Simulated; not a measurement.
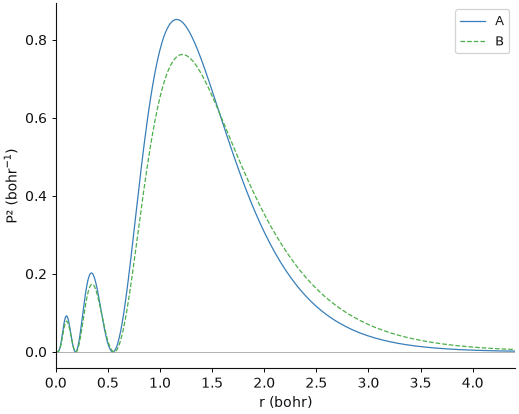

Two nuclei with the same 78 electrons, [Xe] 4f14 5d10, were computed: Au⁺; Hg²⁺. Theory: scalar-relativistic Kohn-Sham, PBE, spin-unpolarised, spherical densities, finite nucleus (computed with the in-house radial solver).

The plot shows P² of the 5d orbital in both runs (large components where relativistic).

> Assign A and B.

A is Hg²⁺ (⟨r⟩ = 1.44 bohr, eigenvalue −28.8 eV); B is Au⁺ (⟨r⟩ = 1.58 bohr, eigenvalue −15.3 eV). The larger nuclear charge pulls the orbital in.

Time and hardware: of two timed runs behind this, the shorter needed 7 s of wall time and the longer 12 s, on one thread (processor not recorded).
